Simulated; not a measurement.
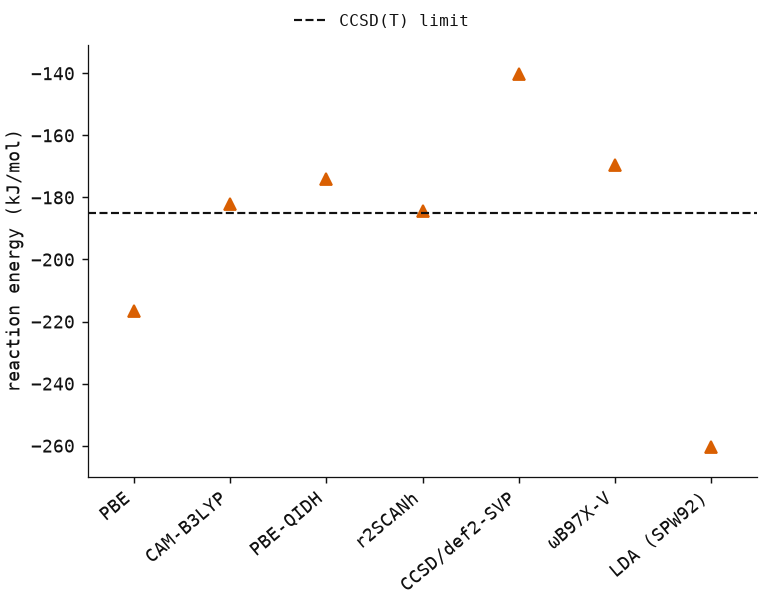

Electronic reaction energy of SiNH₃Cl₂ (N[SiH](Cl)Cl) + F ([F]) [doublet] → SiNH₂Cl₂ (N[Si](Cl)Cl) [doublet] + HF (F) (SMILES in brackets) at several levels (functionals in def2-TZVPP unless a basis is named), isolated molecules at PBE0-D4 triple-zeta geometries, minima by their frequencies, no zero-point or thermal terms. The line is frozen-core CCSD(T) at the basis limit (MP2 extrapolated from triple and quadruple zeta, plus CCSD(T) less MP2 in a smaller set). PBE-QIDH holds a correlation term that converges slowly with the basis, so part of the distance to the limit is basis error. No dispersion term is added to PBE, CAM-B3LYP, PBE-QIDH and r2SCANh. The distance of CCSD/def2-SVP to the limit includes basis error. The limit lies 12.7 kJ/mol from CCSD(T)/def2-TZVPP, so the line itself is uncertain by a part of that.

Which level comes closest to the line (CCSD(T) limit), and which misses most?

Answer. Closest r2SCANh (−184.4 kJ/mol), against −185.1 kJ/mol; farthest LDA (SPW92) (−260.5 kJ/mol).

What range do the values span, the line included?

Answer. From −260.5 kJ/mol (LDA (SPW92)) to −140.3 kJ/mol (CCSD/def2-SVP).
